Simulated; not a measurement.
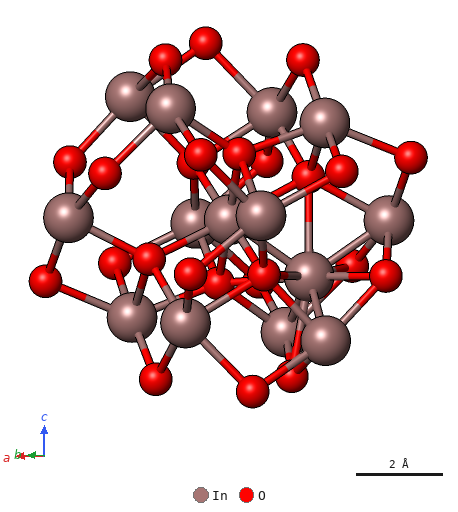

This is the input geometry for a relaxation of a defect cell of composition In33O48 (cell charge +1). A ball-and-stick model of the atoms within 5.0 Å of the atom that moves most (axes of the cell of the calculation (origin shifted)), seen from a free direction.

Computed with DFT, PBEsol, PAW, plane waves.

Settings: plane-wave cutoff 420 eV; k-point mesh 1 × 1 × 1; mesh shifted by (0.25, 0.25, 0.25); no spin polarisation; atoms relaxed in a fixed cell; force threshold 0.03 eV/Å; at most 80 steps.

```xyz
81
Lattice="10.1614 0.0000 0.0000 0.0000 10.1614 0.0000 0.0000 0.0000 10.1614" Properties=species:S:1:pos:R:3 pbc="T T T"
In    2.5464    2.5285    2.5404
In    4.7281    0.0314    2.5218
In    0.3429   10.1458    7.6191
In    2.5436    4.7111   10.1583
In    7.6346    0.3374   10.1104
In    0.0140    2.5146    4.7374
In    0.0299    7.6446    0.3416
In    0.3158    5.0648    2.5567
In    2.5496    0.3415    5.0951
In    5.1047    2.5726    0.3232
In    5.4164    5.0991    2.5233
In    7.6249    5.4354   10.1595
In    2.5214    9.8042   10.1460
In    5.0772    2.5736    5.4371
In    5.4345   10.1596    7.5916
In    9.7912    0.0126    2.5303
In    7.6669    2.4881    2.5321
In    7.6295    4.7253    5.0626
In    2.5546    5.4304    5.0561
In   10.1423    7.6519    5.3590
In    0.0025    2.5546    9.8335
In    2.5534    7.6200    2.5689
In    5.0570    7.6400    4.7453
In    2.5185    2.5631    7.6293
In    4.7364    5.0771    7.6093
In    7.6000    7.6334    7.5994
In    2.5322    7.6387    7.6165
In    7.6625    7.6362    2.5519
In    7.6372    2.5229    7.6167
In    9.8070    5.0947    7.6155
In    7.6077    9.8008    5.1342
In    5.0923    7.6090    9.8184
In    6.2177    6.2547    6.2955
O     3.9579    1.5850    3.8866
O     6.1840    3.5214    3.9195
O     1.1187    1.5667    6.2531
O     3.9023    3.9496    1.5472
O     3.8906    6.1944    3.5079
O     6.2842    1.1069    1.5528
O     1.5429    3.8700    3.9730
O     3.4762    3.8767    6.2229
O     1.5463    6.2803    1.0963
O     1.0997    3.4966    1.1933
O     1.2070    1.1327    3.5303
O     3.5426    1.1905    1.1305
O     6.1812    6.6348    1.1662
O     3.9526    8.5871    1.2247
O     8.5832    8.9450    1.1354
O     6.6357    3.8677    1.0855
O     8.9446    1.1262    8.5982
O     6.6703    1.1715    6.2171
O     8.5972    1.1892    3.9323
O     3.8751    1.0962    6.6359
O     9.0169    3.4338    6.2870
O     9.0088    1.5206    1.1984
O     8.9707    3.9625    3.5067
O     8.9710    6.1915    1.6080
O     1.1259    8.5797    8.9694
O     1.2184    6.1505    6.6792
O     1.2076    3.9781    8.5630
O     1.0923    6.6639    3.8608
O     6.2616    9.0014    3.5403
O     1.2063    9.0642    1.5733
O     3.5171    8.9670    3.9473
O     1.5754    8.9487    6.1889
O     3.5150    6.3012    9.0242
O     4.0046    3.5010    8.9561
O     6.1978    1.5594    8.9790
O     1.5582    1.1575    9.0948
O     9.0568    6.6434    8.9702
O     8.9524    9.0603    6.6633
O     6.6366    8.9589    9.0849
O     6.1880    8.5739    6.2732
O     3.9924    6.6499    6.2647
O     9.0338    8.5763    3.8774
O     6.2595    6.2115    8.6200
O     6.2741    3.9879    6.6014
O     3.8866    9.0611    8.6335
O     8.5986    6.2757    6.1694
O     6.6454    6.3078    3.9764
O     8.5711    3.8968    9.0786
```

> What does the optimiser find from here?

Over 5 geometry steps the energy falls by 5.752 eV per cell of the calculation. The largest force component goes from 5.5 to 0.0052 eV/Å. The largest move is that of In26, 0.72 Å along [1 1 1]. By element the largest moves are In 0.72 Å, O 0.20 Å. The cell stays as it was. Near-neighbour distances that change, for instance: In25–In33 2.304 → 2.764 Å, In26–In33 2.348 → 2.791 Å, In26–O73 2.153 → 2.569 Å, In23–In33 2.381 → 2.764 Å. Bond angles that change, for instance: In25–O76–In26 123.6° → 147.2°, In18–O79–In26 125.2° → 147.2°, In3–O71–In26 126.6° → 106.1°.

The end point in the same view:

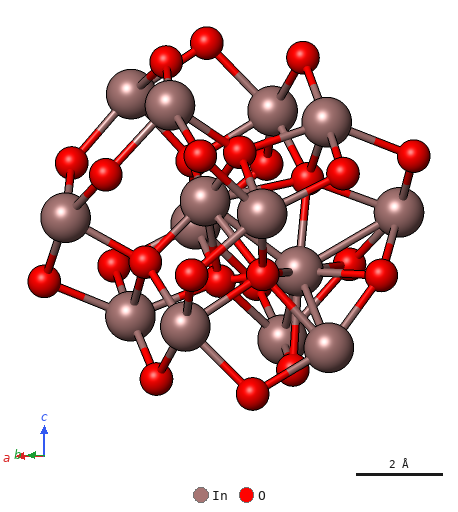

Limits of the set-up: the cell is charged, on a uniform background, and energies carry no finite-size correction.

Run time: the PBEsol relaxation behind this (81 atoms in its input) took 8.6 s (wall time) on one NVIDIA GB300 GPU, with 8 threads of Arm Neoverse V2. The command was `dft run in.yaml --threads 8 --pin off --max-ram 118750MiB --runs-dir r --events-out ev --progress --plain --backend cuda --devices 0,`. The host was shared, so the time is rough. The program was a development build.
